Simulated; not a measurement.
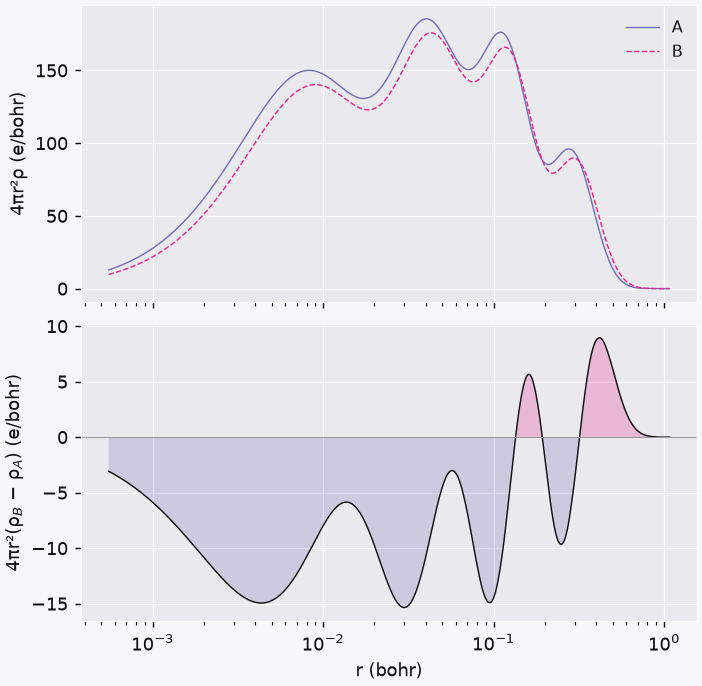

Two nuclei with the same 49 electrons, [Kr] 4d10 4f3 (4f5/2: 3), were computed: Am⁴⁶⁺; Pa⁴²⁺. Computed with the in-house radial solver: Dirac Kohn-Sham, LDA (Slater exchange, Perdew-Wang correlation), spin-unpolarised, spherical densities, point nucleus.

The plot shows both radial densities and the radial density of run B less that of run A; on the logarithmic r axis, areas aren't charges.

> Which run is A and which is B? Where does the charge move?

A is Am⁴⁶⁺; B is Pa⁴²⁺. B holds 2.0 electrons more than A where the difference is positive (most at r = 0.42 bohr) and 2.0 electrons fewer where it is negative (most at r = 0.030 bohr), with no net change. The larger nuclear charge draws every shell in.

Time and hardware: two timed runs behind this needed 0.16 s of wall time each, on one thread (processor not recorded).
